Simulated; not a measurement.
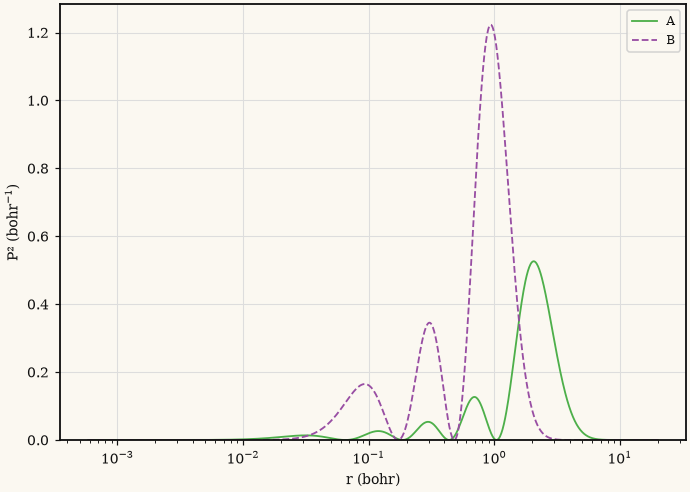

The neutral radon atom in the configuration [Xe] 4f14 5d10 6s2 6p6. It sits in a hard spherical wall of radius 20 bohr. Level of theory: scalar-relativistic Kohn-Sham, LDA (Slater exchange, VWN5 correlation), spin-polarised, spherical densities, point nucleus. Computed with the in-house radial solver.

```
Z 86
configuration [Rn] 7s0 5f0 6d0
relativity scalar-relativistic
functional lda,vwn5
spin polarised
nucleus point
wall 20 bohr
c 137.035999084
```

The plot shows the radial probability densities P² of 6p and 5d.

Question: Which curve belongs to which orbital?

Answer: A is 6p; B is 5d. 5d: outer maximum at 0.936 bohr, ⟨r⟩ = 1.08 bohr, 2 nodes, eigenvalue −46.4 eV; 6p: outer maximum at 2.06 bohr, ⟨r⟩ = 2.48 bohr, 4 nodes, eigenvalue −7.89 eV.

Timing: the run behind this took 0.44 s of wall time on one thread (processor not recorded).
